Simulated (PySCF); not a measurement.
## Electronic structure of C7H13FO in real space

Input

```
{"job": {"xc": "CAM-B3LYP", "basis": "6-31G*", "kind": "nmr", "pop": true}, "charge": 0, "multiplicity": 1}
F      3.300905     0.412623     0.858638
C      2.463399     0.934063    -0.095219
C      1.030115     0.437541     0.123296
C      0.938316    -1.072963    -0.120678
C     -0.392273    -1.675676     0.323049
C     -1.612255    -0.981816    -0.286223
C     -1.872761     0.397468     0.324030
C     -1.056949     1.518687    -0.336928
O      0.220850     1.144021    -0.798448
H      2.840645     0.618233    -1.071500
H      2.510326     2.023465    -0.009735
H      0.743061     0.673897     1.157108
H      1.075379    -1.238822    -1.191452
H      1.754336    -1.563631     0.412616
H     -0.465988    -1.633092     1.412887
H     -0.402040    -2.729240     0.034962
H     -2.487626    -1.610805    -0.110473
H     -1.478784    -0.883636    -1.364709
H     -2.927495     0.657767     0.219166
H     -1.655790     0.356637     1.393677
H     -0.971465     2.364391     0.364196
H     -1.564314     1.870272    -1.239109
```

Command:

```sh
OMP_NUM_THREADS=1 python ens_run.py task.json out
```

Geometry: GFN2-xTB.

Level of theory: CAM-B3LYP/6-31G*, SCF density, gas phase, non-relativistic (PySCF 2.14.0).

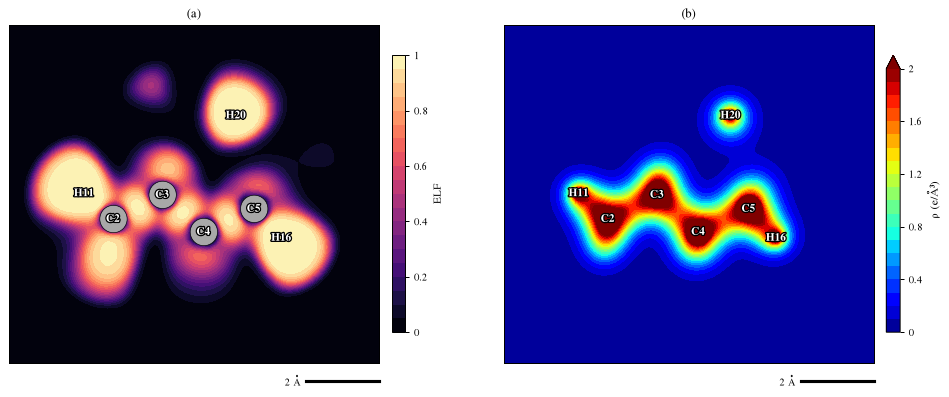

Figure 1. (a) electron localisation function; (b) total electron density on the plane of atoms C4, C5 and H16. Grey discs cover the atomic cores in the ELF map.

**What does the map show?**

- The section cuts through C and H sites.
- C–C (1.53 Å): ρ at the midpoint is about 1.7 e/Å³; the ELF peaks at about 0.95 between the atoms, as expected for a covalent bond.
- C–H (1.09 Å): ρ is about 2 e/Å³ halfway; the ELF climbs to about 1 towards the hydrogen, as it does in any bond to H: an ordinary covalent bond to hydrogen.

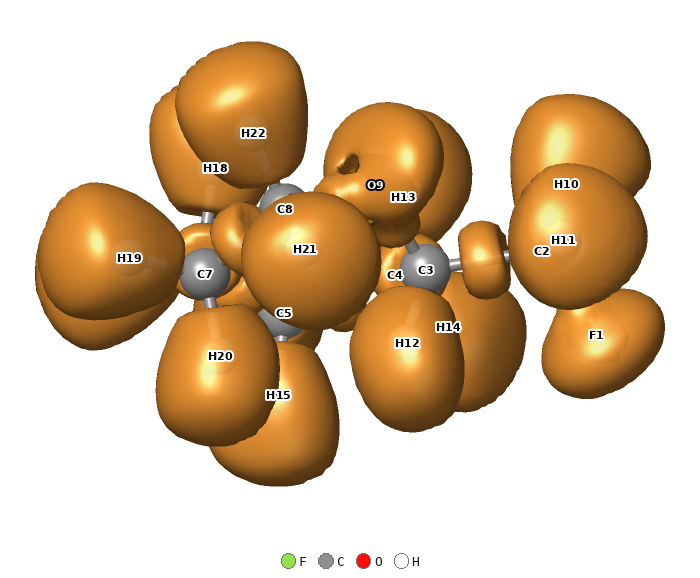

Figure 2. Isosurface of the electron localisation function at 0.75 (orange), seen from one side. Only the valence region is drawn (cores and ρ < 0.01 e/Å³ removed).

**Where are the electrons localised?**

At this value the surface marks out six regions between bonded C–C atoms (shared pairs), 13 regions around hydrogen nuclei, one region on F in which the atom's valence shell and bonds are merged and one region on O in which the atom's valence shell and bonds are merged.


C–F (1.37 Å): the ELF peaks at about 0.85 between the atoms: a polar covalent bond. C–O (1.41 Å): the ELF peaks at about 0.90 between the atoms (a polar covalent bond).

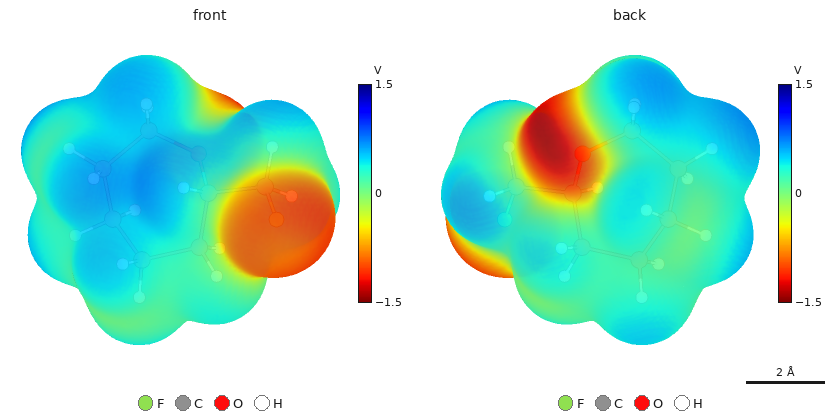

Figure 3. The molecular electrostatic potential painted on the density surface at 0.002 e/bohr³, seen from the front and from behind; the colour scale runs from red (negative) to blue (positive).

**Describe the electrostatic potential map.**

The most negative region (about −1.3 V, or −30 kcal/mol for a unit charge) lies over O9, the most positive (about +0.7 V, or +16 kcal/mol for a unit charge) over H12, H19, H20 and H22. O9 is a likely acceptor of a hydrogen bond.

The CAM-B3LYP/6-31G* NMR shielding run behind this (22 atoms in its input) took 62 s of wall time on one thread of Arm Neoverse N1, with a peak memory of 0.81 GiB. The host was shared with other jobs.
